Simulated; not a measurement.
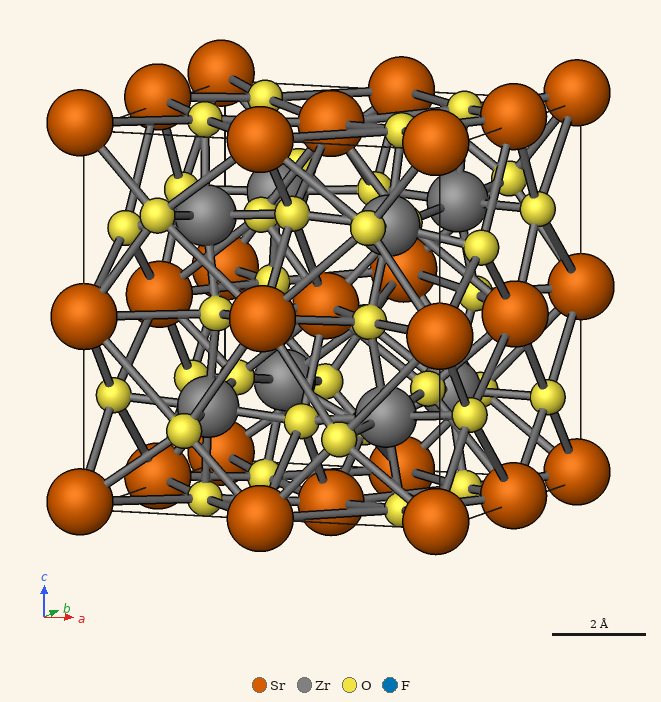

*The structure (ball-and-stick view of the cell of the calculation, seen slightly off an axis).*

Run report: Sr$_{8}$Zr$_{8}$O$_{24}$F (charge −1), single-point calculation

Sr$_{8}$Zr$_{8}$O$_{24}$F (defect cell, 41 atoms in the cell, total charge −1), computed with DFT, HSE06, PAW, plane waves (unnamed code).

## What the program printed
```
Pseudopotentials: kind: paw
Functional definition: HSE06
  parameter a = 0.25
  parameter omega = 0.11/bohr
  exchange = pbe_x - a*pbe_x_sr(omega) + a*exact_x_sr(omega)
  correlation = pbe_c
Crystal: 41 atoms, lattice volume = 563.560 Å³
Basis set: ecut = 420 eV, 11067 PW (Γ), exchange–correlation on 120×120×120 points (8 copies of the dense FFT grid, shifted against one another)
Bands: 205, of which v1, the nominal top of the filled ones, is band 164 counted from 1 (163 counted from 0)
Symmetry: 1 space group operations
k-points: 1
Non-local potential: Sr, projectors of the file, l = 0: 3, l = 1: 2, l = 2: 2
Non-local potential: Zr, projectors of the file, l = 0: 3, l = 1: 2, l = 2: 2, l = 3: 2
Non-local potential: O, projectors of the file, l = 0: 2, l = 1: 2, l = 2: 1
Non-local potential: F, projectors of the file, l = 0: 2, l = 1: 2, l = 2: 1
PAW form: soft (Blöchl's): semilocal exchange-correlation on the pseudo side does not see the compensation charge
PAW frozen core: Sr, regenerated for the run's functional, and the local potential with it (the file was generated under x = pbe(κ = 0.804, μ = 0.2195149727645171), c = pbe(β = 0.06672455060314922))
PAW frozen core: Zr, regenerated for the run's functional, and the local potential with it (the file was generated under x = pbe(κ = 0.804, μ = 0.2195149727645171), c = pbe(β = 0.06672455060314922))
PAW frozen core: O, regenerated for the run's functional, and the local potential with it (the file was generated under x = pbe(κ = 0.804, μ = 0.2195149727645171), c = pbe(β = 0.06672455060314922))
PAW frozen core: F, regenerated for the run's functional, and the local potential with it (the file was generated under x = pbe(κ = 0.804, μ = 0.2195149727645171), c = pbe(β = 0.06672455060314922))
PAW one-centre angular grid: Sr, 110 points (default); XC on 64 Gauss nodes
PAW one-centre angular grid: Zr, 590 points (default); XC on 64 Gauss nodes
PAW one-centre angular grid: O, 110 points (default); XC on 96 Gauss nodes
PAW one-centre angular grid: F, 110 points (default); XC on 64 Gauss nodes
Initial density: superposition of atomic densities (neutral atoms scaled as one to the charged cell's electrons: chi_scale 0, normalization atom), corrected by the library's trained network
Initial wavefunctions: pseudopotential atomic-orbital guess
Functional: x = pbe(κ = 0.804, μ = 0.2195149727645171), c = pbe(β = 0.06672455060314922), warm-up for x = pbe(κ = 0.804, μ = 0.2195149727645171) + 0.25 (exact − pbe) at short range (hse, ω = 0.20786987370883472 Å⁻¹), c = pbe(β = 0.06672455060314922); HSE06 as pw.x's `hse` composes it (authors' and Libxc's form: `xc: wpbeh`)
SCF iter   1: F=—  HF=-76311.912203 eV  |F-HF|=—  |Δ(HF+E_count)|=         —  Δρ=6.01e-3  dr2=1.61e-1  ethr=1.77e-3  ⟨swp⟩=16.0  Hψ=1049  notcnv=0
preconditioner: auto → none  [insulator: Δε(μ)=3.690 eV  Ē_g=16.131 eV  σ=0.010 eV  W_gap=1.00  n_scr=146 (ndim 8)  ℏωp=26.9 eV  f_vac=0.002  D(μ)=0.00/eV (n_scr^D=0)]
iter 2 solved again at ethr=1.45e-6 eV; its pass at ethr=4.91e-5 eV (dr2=4.76e-3 eV) is discarded
SCF iter   2: F=—  HF=-76311.869151 eV  |F-HF|=—  |Δ(HF+E_count)|=   4.31e-2  Δρ=1.12e-3  dr2=4.65e-3  ethr=1.45e-6  ⟨swp⟩=7.0  Hψ=1109  notcnv=0  defer=2
SCF iter   3: F=-76311.869782 eV  HF=-76311.869378 eV  |F-HF|=4.05e-4  |Δ(HF+E_count)|=   2.26e-4  Δρ=3.95e-4  dr2=3.92e-4  ethr=1.42e-6  ⟨swp⟩=7.0  Hψ=493  notcnv=0  defer=2
SCF 1 stopped early in 3 iterations: F = -76311.869782 eV  dr2 = 3.92e-4
  greatest PAW one-centre occupation: 0.995 electrons in one spin orbital (limit 2), on the Zr atom at site 15 (counted from 0), in its partial waves of l = 0
Initial density: handed on by an earlier stage of this run
Initial wavefunctions: those handed on with the density
Functional: x = pbe(κ = 0.804, μ = 0.2195149727645171) + 0.25 (exact − pbe) at short range (hse, ω = 0.20786987370883472 Å⁻¹), c = pbe(β = 0.06672455060314922); HSE06 as pw.x's `hse` composes it (authors' and Libxc's form: `xc: wpbeh`)
Exchange kernel: α = 0.2500, screened, ω = 0.2079 Å⁻¹, Wigner–Seitz truncation, v(0) = 798.7033 eV·Å³, q-mesh 1×1×1, nearest image of the exchange supercell L = 8.26 Å, pair-density grid 40×40×40, without the augmentation charges, whose exchange is taken in its separable form (sized by the pseudopotential files, 60×60×60 at the most)
Frozen-core exchange: fock
SCF iter   1: F=—  HF=-76348.162401 eV  |F-HF|=—  |Δ(HF+E_count)|=         —  Δρ=1.10e-2  dr2=1.14e0  ethr=1.20e-6  ⟨swp⟩=9.0  Hψ=1097  notcnv=0
preconditioner: auto → none  [insulator: Δε(μ)=5.591 eV  Ē_g=18.609 eV  σ=0.010 eV  W_gap=1.00  n_scr=146 (ndim 8)  ℏωp=26.9 eV  f_vac=0.001  D(μ)=0.00/eV (n_scr^D=0)]
SCF iter   2: F=—  HF=-76347.861564 eV  |F-HF|=—  |Δ(HF+E_count)|=   3.01e-1  Δρ=9.15e-3  dr2=3.51e-1  ethr=1.20e-6  ⟨swp⟩=6.0  Hψ=965  notcnv=0
SCF iter   3: F=—  HF=-76347.789339 eV  |F-HF|=—  |Δ(HF+E_count)|=   7.22e-2  Δρ=2.32e-3  dr2=3.81e-2  ethr=1.20e-6  ⟨swp⟩=5.0  Hψ=823  notcnv=0
SCF iter   4: F=—  HF=-76347.942946 eV  |F-HF|=—  |Δ(HF+E_count)|=   1.54e-1  Δρ=1.75e-3  dr2=2.21e-2  ethr=1.20e-6  ⟨swp⟩=5.0  Hψ=729  notcnv=0
SCF iter   5: F=—  HF=-76347.936163 eV  |F-HF|=—  |Δ(HF+E_count)|=   6.78e-3  Δρ=4.13e-4  dr2=8.88e-4  ethr=1.20e-6  ⟨swp⟩=4.0  Hψ=611  notcnv=0
SCF iter   6: F=—  HF=-76347.937813 eV  |F-HF|=—  |Δ(HF+E_count)|=   1.65e-3  Δρ=3.04e-4  dr2=5.31e-4  ethr=2.25e-7  ⟨swp⟩=5.0  Hψ=627  notcnv=0
SCF iter   7: F=-76347.937664 eV  HF=-76347.937688 eV  |F-HF|=2.48e-5  |Δ(HF+E_count)|=   1.24e-4  Δρ=7.41e-5  dr2=4.33e-5  ethr=1.59e-7  ⟨swp⟩=4.0  Hψ=449  notcnv=0
SCF 2 stopped early in 7 iterations: F = -76347.937664 eV  dr2 = 4.33e-5
  Residual-converged pass: ⟨swp⟩=5.0  Hψ=707  notcnv=0  max |occ|·‖R‖ = 5.5e-6 eV (tolerance 6.7e-6 eV)  dr2=4.58e-5  dr2_onsite=1.91e-6  max |Δocc| = 0.0e0
  greatest PAW one-centre occupation: 0.993 electrons in one spin orbital (limit 2), on the Zr atom at site 11 (counted from 0), in its partial waves of l = 0
hybrid outer 1: dexx = +1.731e-1 eV, tail = 1.55e-4 eV
SCF iter   1: F=—  HF=-76347.936713 eV  |F-HF|=—  |Δ(HF+E_count)|=         —  Δρ=3.83e-5  dr2=5.64e-6  ethr=2.36e-7  ⟨swp⟩=7.0  Hψ=541  notcnv=0
preconditioner: auto → none  [insulator: Δε(μ)=5.239 eV  Ē_g=15.266 eV  σ=0.010 eV  W_gap=1.00  n_scr=146 (ndim 8)  ℏωp=24.5 eV  f_vac=0.002  D(μ)=0.00/eV (n_scr^D=0)]
SCF iter   2: F=—  HF=-76347.936713 eV  |F-HF|=—  |Δ(HF+E_count)|=   9.81e-8  Δρ=1.60e-5  dr2=1.07e-6  ethr=1.52e-9  ⟨swp⟩=4.0  Hψ=498  notcnv=0
SCF iter   3: F=—  HF=-76347.936718 eV  |F-HF|=—  |Δ(HF+E_count)|=   4.40e-6  Δρ=2.07e-5  dr2=2.29e-6  ethr=1.66e-10  ⟨swp⟩=6.0  Hψ=652  notcnv=0
SCF iter   4: F=—  HF=-76347.936717 eV  |F-HF|=—  |Δ(HF+E_count)|=   5.37e-7  Δρ=2.80e-6  dr2=3.04e-8  ethr=1.66e-10  ⟨swp⟩=4.0  Hψ=534  notcnv=0
SCF iter   5: F=-76347.936717 eV  HF=-76347.936717 eV  |F-HF|=3.67e-9  |Δ(HF+E_count)|=   2.94e-9  Δρ=1.09e-6  dr2=8.38e-9  ethr=8.40e-12  ⟨swp⟩=4.0  Hψ=482  notcnv=0
SCF 3 converged in 5 iterations: F = -76347.936717 eV  dr2 = 8.38e-9
  Residual-converged pass: ⟨swp⟩=3.0  Hψ=428  notcnv=0  max |occ|·‖R‖ = 1.7e-6 eV (tolerance 2.0e-6 eV)  dr2=8.45e-9  dr2_onsite=3.07e-10  max |Δocc| = 0.0e0
  greatest PAW one-centre occupation: 0.993 electrons in one spin orbital (limit 2), on the Zr atom at site 15 (counted from 0), in its partial waves of l = 0
```

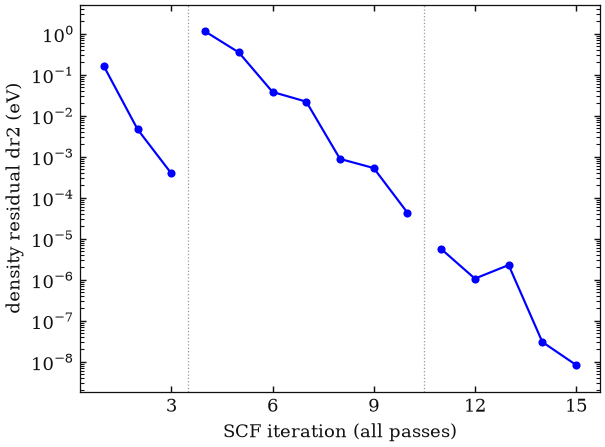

*Convergence of the self-consistent field: density residual dr2 against the SCF iteration. The run starts with a semilocal functional; after that each stretch between dotted lines is one SCF of the hybrid functional between two exact rebuilds of the exchange operator by the outer loop. Early passes are stopped at a loose threshold.*

The passes take 3, 7 and 5 iterations.

```
hybrid outer 2: dexx = +4.324e-6 eV, tail = 2.79e-8 eV, Δε = 1.11e-3 eV (about 1.55e-5 eV left of the loop's levels), ΔF = 7.11e-3 eV/Å (tail 5.69e-4)
NSCF: frozen V_eff on 1 k-points
hybrid SCF converged: 2 outer / 12 inner (+3 warm-up), last move |dexx| = 4.32e-6 eV, tail = 2.79e-8 eV
Stability not checked: this state was not tested for a lower state beside it, because the functional holds exact exchange (a hybrid, or Hartree-Fock), whose exchange loop this test does not read (fock_operator; see scf.lower_state_search)
Free energy (F): -76347.936717 eV
Harris-Foulkes:  -76347.936717 eV  (|F-HF|=3.67e-9)
Internal energy: -76347.936717 eV  (E = F + TS)
E sigma→0 (E₀):  -76347.936717 eV
Fermi energy:    10.944937 eV
--- Per-component energies (eV) ---
  E_band       = -1919.934927
  E_kinetic    = 9117.721671
  E_local      = -18254.124215  (includes V_loc(G=0)·N_el)
  E_nonlocal   = 3401.458602
  E_hartree    = 5780.491852
  E_xc         = -3664.538814
  E_vxc        = -4173.438483  (∫ρ·V_xc dr)
  E_exx        = -938.422030  (= α·E_x^exact, valence–valence)
  E_paw        = -49180.996441  (= ΣΔE_a)
  E_vpaw       = -1695.755391  (= ΣTr[D̂ρ^β])
  E_aug_tail   = 0.060766  (compensation charges beyond the density's cutoff)
  E_ewald      = -22602.789160
  E_core_change = -6.798951  (= ΣΔE_core)
  E_smearing   = -0.000000  (= −TS)
  E_closure    = 0.000003  (closes the sum)
  E_deformation_potential = -19.342732  (in the stress; not in F)
  Σ components = -76347.936717   (vs F -76347.936717, Δ=1.46e-11)
--- Forces (eV/Å), atoms counted from 1 ---
  atom   1  Sr     0.00132753     0.01616605     0.00354780
  atom   2  Sr     0.00815371    -0.00827340    -0.01021520
  atom   3  Sr     0.00070766    -0.02241258     0.00273395
  atom   4  Sr    -0.00108700    -0.02363627    -0.01589303
  atom   5  Sr     0.00931780     0.02253477    -0.01161618
  atom   6  Sr    -0.00137142    -0.00013153    -0.02115221
  atom   7  Sr    -0.00006018     0.00935791     0.01568794
  atom   8  Sr    -0.00174415     0.01967624    -0.00484941
  atom   9  Zr     0.01501232    -0.01100441     0.00286109
  atom  10  Zr    -0.02665964     0.00836251     0.01518770
  atom  11  Zr    -0.06390188     0.01350760    -0.08586786
  atom  12  Zr    -0.05701453    -0.01559364     0.02542715
  atom  13  Zr    -0.01593037    -0.00133016    -0.00307078
  atom  14  Zr     0.03180805     0.00437179     0.01667689
  atom  15  Zr     0.06253018     0.00838655    -0.10486889
  atom  16  Zr     0.05448373    -0.00316894     0.02168690
  atom  17  O      0.00365529    -0.06840802    -0.03043474
  atom  18  O     -0.06323903     0.01988731     0.00207962
  atom  19  O      0.02749721     0.00529720    -0.05909662
  atom  20  O      0.06373850    -0.05389966     0.04201679
  atom  21  O     -0.01158697    -0.06221012    -0.02906563
  atom  22  O      0.05800424     0.01879055     0.00512261
  atom  23  O     -0.03560724    -0.00098484    -0.05434897
  atom  24  O     -0.05910114    -0.05000949     0.04192065
  atom  25  O      0.00137786     0.07825916    -0.01532026
  atom  26  O      0.00295809    -0.06326990     0.07587041
  atom  27  O      0.00303062    -0.00041697     0.03597971
  atom  28  O      0.00202700     0.09343909     0.01075429
  atom  29  O     -0.00276735    -0.03721123     0.03308962
  atom  30  O     -0.00489001     0.03046257     0.00733522
  atom  31  O      0.00041761     0.01351541     0.17250123
  atom  32  O     -0.00053583    -0.05195101    -0.02469458
  atom  33  O     -0.02608441     0.03055336     0.04599539
  atom  34  O      0.05908266     0.04131421    -0.03421110
  atom  35  O      0.04823816    -0.01220807    -0.04934507
  atom  36  O     -0.06993746     0.01151153     0.00792437
  atom  37  O      0.03213633     0.01542286     0.04711838
  atom  38  O     -0.06625103     0.04812553    -0.03064897
  atom  39  O     -0.04056880    -0.01560431    -0.03810161
  atom  40  O      0.06291064     0.01053841     0.00783615
  atom  41  F     -0.00007822    -0.01766329    -0.01645945
  max |Σ_I F_I| component: 9.33e-5 eV/Å
--- Charged-cell corrections in eV (Makov–Payne, q = -1.000 e, ε = 30.000) ---
  F (periodic)     = -76347.936717  (uncorrected; the corrections below are reported, never added to it)
  E_corr1          = +0.082438  (monopole, q²α_M/2εL)
  F Makov-Payne    = -76347.854280  (F + E_corr1; no measured alignment; for a localised charge, not one spread in a band: unchecked)
--- Band table (eV) ---
  k-point 0: bands = ["-42.0241", "-42.0195", "-42.0182", "-42.0131", "-42.0079", "-42.0015", "-41.8459", "-41.8407", "-26.5134", "-26.4212", "-26.3450", "-26.3104", "-26.2778", "-26.2310", "-26.1920", "-26.1702", "-19.0620", "-19.0529", "-19.0435", "-19.0369", "-19.0348", "-19.0325", "-19.0236", "-18.9706", "-18.9642", "-18.9141", "-18.9091", "-18.8562", "-18.8402", "-18.8358", "-18.8260", "-18.8214", "-18.8145", "-18.8049", "-18.7267", "-18.7247", "-18.7020", "-18.6955", "-18.6734", "-18.6452",
      "-16.3463", "-10.1377", "-10.1214", "-10.0856", "-9.9883", "-9.8320", "-9.7824", "-9.7613", "-9.6774", "-9.6323", "-9.5855", "-9.5326", "-9.2913", "-9.2102", "-9.1819", "-9.1469", "-9.1238", "-9.0900", "-9.0282", "-8.9956", "-8.9775", "-8.9346", "-8.8933", "-8.8485", "-8.7288", "-7.2935", "-7.2229", "-7.1514", "-7.1480", "-7.1091", "-7.0879", "-7.0776", "-7.0473", "-7.0377", "-7.0130", "-6.9988", "-6.9637", "-6.9100", "-6.8727", "-6.8318",
      "-6.7660", "-6.7200", "-6.7043", "-6.6574", "-6.6454", "-6.6154", "-6.6095", "-6.5497", "-6.3948", "2.9094", "3.0878", "3.2826", "4.1821", "4.2238", "4.2389", "4.2618", "4.2697", "4.3111", "4.3406", "4.3682", "4.4022", "4.4164", "4.4568", "4.5459", "4.6145", "4.6472", "4.7535", "4.8725", "5.0570", "5.1914", "5.2099", "5.2887", "5.3432", "5.4059", "5.4577", "5.4955", "5.5354", "5.5707", "5.5975", "5.6533",
      "5.6795", "5.7207", "5.8117", "5.8391", "5.8951", "5.9254", "5.9664", "6.0216", "6.0590", "6.2268", "6.3172", "6.3859", "6.4219", "6.5254", "6.5458", "6.6310", "6.6969", "6.7514", "6.8050", "6.8630", "6.8772", "6.9311", "6.9539", "6.9851", "6.9983", "7.0412", "7.0689", "7.0982", "7.1285", "7.1464", "7.1900", "7.2219", "7.3014", "7.3305", "7.3678", "7.5188", "7.5730", "7.6237", "7.6558", "7.6780",
      "7.7711", "7.8119", "7.9589", "8.3248", "13.5651", "13.6895", "13.7607", "13.8367", "13.9376", "14.2821", "14.5803", "14.7233", "14.7714", "14.8071", "14.8592", "14.8994", "14.9991", "15.0215", "15.0639", "15.1989", "15.2373", "15.5026", "15.5592", "15.6050", "15.6708", "15.7269", "15.8183", "15.9011", "16.0273", "16.3205", "16.3812", "16.5535", "16.6093", "16.7145", "16.8196", "16.8443", "16.9356", "17.0438", "17.1093", "17.1800",
      "17.2624", "17.3236", "17.3397", "17.4352", "17.5540"]
--- Löwdin populations: 41 sites ---
  site symbol       q [e]
     0     Sr      8.2485
     1     Sr      8.2501
     2     Sr      8.2490
     3     Sr      8.2484
     4     Sr      8.2495
     5     Sr      8.2478
     6     Sr      8.2472
     7     Sr      8.2485
     8     Zr     10.5941
     9     Zr     10.5981
    10     Zr     10.5550
    11     Zr     10.6006
    12     Zr     10.5950
    13     Zr     10.5988
    14     Zr     10.5550
    15     Zr     10.6009
    16      O      6.9251
    17      O      6.9780
    18      O      6.9428
    19      O      6.9543
    20      O      6.9225
    21      O      6.9782
    22      O      6.9402
    23      O      6.9567
    24      O      6.9390
    25      O      6.9050
    26      O      7.0225
    27      O      6.9442
    28      O      6.9413
    29      O      7.0019
    30      O      6.9675
    31      O      6.9785
    32      O      6.9347
    33      O      6.9460
    34      O      6.9463
    35      O      6.9625
    36      O      6.9326
    37      O      6.9455
    38      O      6.9459
    39      O      6.9626
    40      F      7.6397
  spilling = 0.008536 (of n_electrons = 328.000000)
```

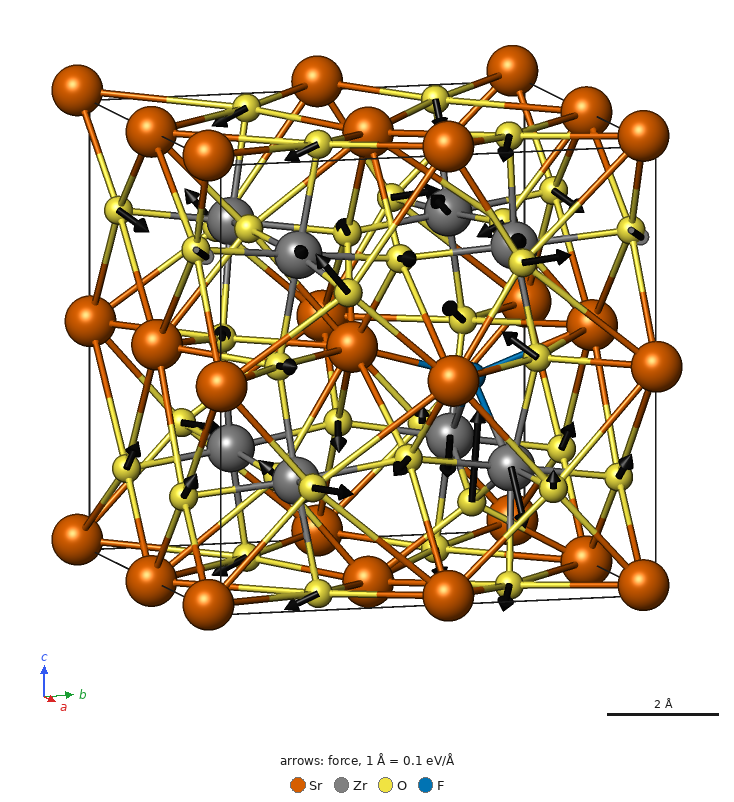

*Forces on the atoms as black arrows (ball-and-stick view of the cell of the calculation, seen slightly off an axis).*

The largest act on O31 (0.17 eV/Å); Zr15 (0.12 eV/Å); Zr11 (0.11 eV/Å); O26 (0.10 eV/Å), among others. Atoms are counted from 1 in the order of the input and aren't labelled in the picture. 

This output came from the following input.

## Input file
```yaml
crystal:
  lattice:
    - [8.260000, 0.000000, 0.000000]
    - [0.000000, 8.260000, 0.000000]
    - [0.000000, 0.000000, 8.260000]
  atoms:
    - { symbol: Sr, position: [0.000328, 0.971917, 0.023540] }
    - { symbol: Sr, position: [0.999734, 0.002355, 0.508341] }
    - { symbol: Sr, position: [0.000198, 0.523317, 0.019510] }
    - { symbol: Sr, position: [0.999931, 0.535283, 0.497326] }
    - { symbol: Sr, position: [0.499101, 0.991846, 0.002819] }
    - { symbol: Sr, position: [0.500529, 0.004374, 0.528443] }
    - { symbol: Sr, position: [0.500514, 0.489728, 0.979855] }
    - { symbol: Sr, position: [0.500592, 0.452752, 0.504128] }
    - { symbol: Zr, position: [0.250597, 0.248997, 0.251268] }
    - { symbol: Zr, position: [0.242695, 0.251589, 0.755418] }
    - { symbol: Zr, position: [0.267793, 0.748352, 0.257133] }
    - { symbol: Zr, position: [0.247408, 0.749915, 0.753885] }
    - { symbol: Zr, position: [0.750243, 0.248641, 0.251051] }
    - { symbol: Zr, position: [0.758473, 0.251328, 0.755406] }
    - { symbol: Zr, position: [0.732512, 0.748518, 0.256546] }
    - { symbol: Zr, position: [0.753301, 0.749943, 0.753815] }
    - { symbol: O, position: [0.223781, 0.293684, 0.002742] }
    - { symbol: O, position: [0.286204, 0.218767, 0.503066] }
    - { symbol: O, position: [0.220299, 0.728784, 0.002259] }
    - { symbol: O, position: [0.214750, 0.793674, 0.507270] }
    - { symbol: O, position: [0.778008, 0.291568, 0.002455] }
    - { symbol: O, position: [0.715033, 0.219348, 0.502622] }
    - { symbol: O, position: [0.780458, 0.729704, 0.002136] }
    - { symbol: O, position: [0.785926, 0.792184, 0.507023] }
    - { symbol: O, position: [0.000413, 0.211639, 0.273446] }
    - { symbol: O, position: [0.000629, 0.292940, 0.704088] }
    - { symbol: O, position: [0.000344, 0.764649, 0.247647] }
    - { symbol: O, position: [0.000487, 0.693955, 0.753262] }
    - { symbol: O, position: [0.500368, 0.281975, 0.221826] }
    - { symbol: O, position: [0.500680, 0.215033, 0.777665] }
    - { symbol: O, position: [0.500261, 0.727920, 0.146912] }
    - { symbol: O, position: [0.500588, 0.800891, 0.765635] }
    - { symbol: O, position: [0.282109, 0.999983, 0.221473] }
    - { symbol: O, position: [0.205310, 0.004854, 0.784953] }
    - { symbol: O, position: [0.231957, 0.500844, 0.295135] }
    - { symbol: O, position: [0.299105, 0.502317, 0.727003] }
    - { symbol: O, position: [0.717846, 0.999918, 0.221873] }
    - { symbol: O, position: [0.796913, 0.004363, 0.782942] }
    - { symbol: O, position: [0.768620, 0.500949, 0.292826] }
    - { symbol: O, position: [0.702664, 0.501850, 0.727656] }
    - { symbol: F, position: [0.499851, 0.728654, 0.427013] }
  symmetry: { detect: false }
kpoints:
  mp_grid: { grid: [1, 1, 1], shift: [0.25, 0.25, 0.25] }
hamiltonian:
  xc: hse06
total_charge: -1
scf:
  occupations: { method: fermi_dirac, width: 0.01 }
output:
  forces: true
  eigenvalues: true
  populations: true
  charged_corrections: { epsilon: 30 }
  eigenstates: { kpoints: [[0.25, 0.25, 0.25]], e_range: [-6.0, 6.0], localisation: true }
```

Command:
```bash
dft run in.yaml --threads 8 --pin off --max-ram 17100MiB --runs-dir r --events-out ev --progress --plain
```

## Summary

| quantity | value |
| --- | --- |
| outcome | converged |
| electrons treated | 328 |
| free energy | −76347.9367 eV |
| Fermi energy | 10.945 eV |
| largest force (length of the vector) | 0.173 eV/Å |
| hardware | 8 threads of Intel Xeon @ 2.50GHz, 18 GiB of memory available, shared host |
| wall time | 97 s (CPU time 11 min) |
| peak memory | 2.5 GiB |

## Notes

The k-point mesh is coarse for a cell of this size, so the results may not be converged.
